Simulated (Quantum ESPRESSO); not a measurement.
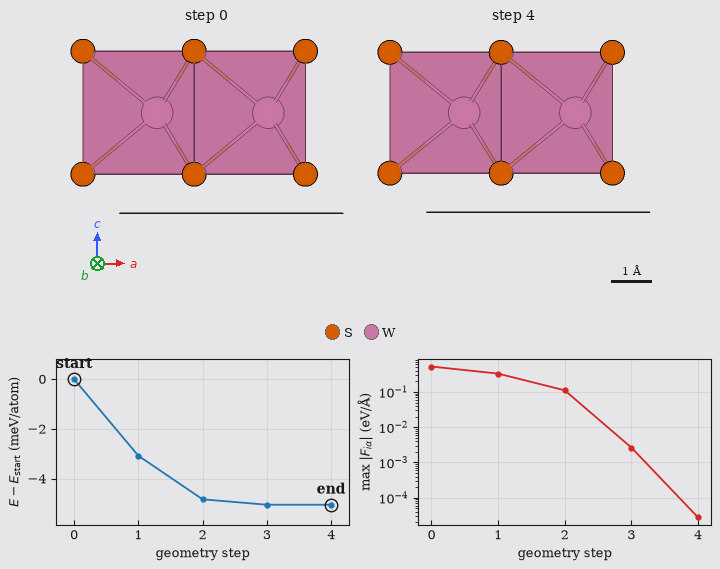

First and last geometry of a relaxation of a free-standing layer of WS2 (a generated structure, set up in P-6m2), with the history of the run. Style: polyhedral. Shown: the 2 × 2 repeat of the cell, outlined in the plane, without the vacuum, along the b axis.

The run lets the atoms move in a fixed cell.

All numbers below come from Kohn-Sham DFT of a periodic cell, PBE, SSSP 1.3 efficiency PBE in Quantum ESPRESSO.

Input file:
```
&CONTROL
  calculation = 'relax'
  prefix = 'pwscf'
  outdir = './tmp'
  pseudo_dir = './pseudo'
  tprnfor = .true.
  disk_io = 'low'
  nstep = 40
  forc_conv_thr = 0.0004
  etot_conv_thr = 1d-05
/
&SYSTEM
  ibrav = 0
  nat = 3
  ntyp = 2
  ecutwfc = 55
  ecutrho = 440
  nbnd = 20
  occupations = 'smearing'
  smearing = 'gaussian'
  degauss = 0.00146997
/
&ELECTRONS
  conv_thr = 6d-10
  electron_maxstep = 120
  mixing_beta = 0.5
/
&IONS
  ion_dynamics = 'bfgs'
/
ATOMIC_SPECIES
S     32.0600 s_pbe_v1.4.uspp.F.UPF
W    183.8400 W_pbe_v1.2.uspp.F.UPF
CELL_PARAMETERS angstrom
   3.2791200000    0.0000000000    0.0000000000
  -1.6395600000    2.8398012220    0.0000000000
   0.0000000000    0.0000000000   21.1400000000
ATOMIC_POSITIONS crystal
S      0.6666666667    0.3333333333    0.4257332072
W      0.3333333333    0.6666666667    0.5000000000
S      0.6666666667    0.3333333333    0.5742667928
K_POINTS automatic
10 10 1 0 0 0
```

Launched with:
```bash
OMP_NUM_THREADS=1 pw.x -in pw.in > pw.out
```

> Did the run converge, and what did it change?

It converged. After 4 geometry steps the energy has fallen by 5.0 meV per atom. The largest force component goes from 0.52 to under 0.0001 eV/Å. The largest moves, 0.029 Å, are those of S atoms. W stays in place. The cell doesn't change. Among the contacts that change: S–W 2.459 → 2.441 Å.

Run time: the PBE relaxation behind this (3 atoms in its input) needed 6.1 min of wall time on one thread of Intel Xeon Platinum 8375C (Ice Lake). The host was shared, so the time is rough. The version of Quantum ESPRESSO was 7.5.
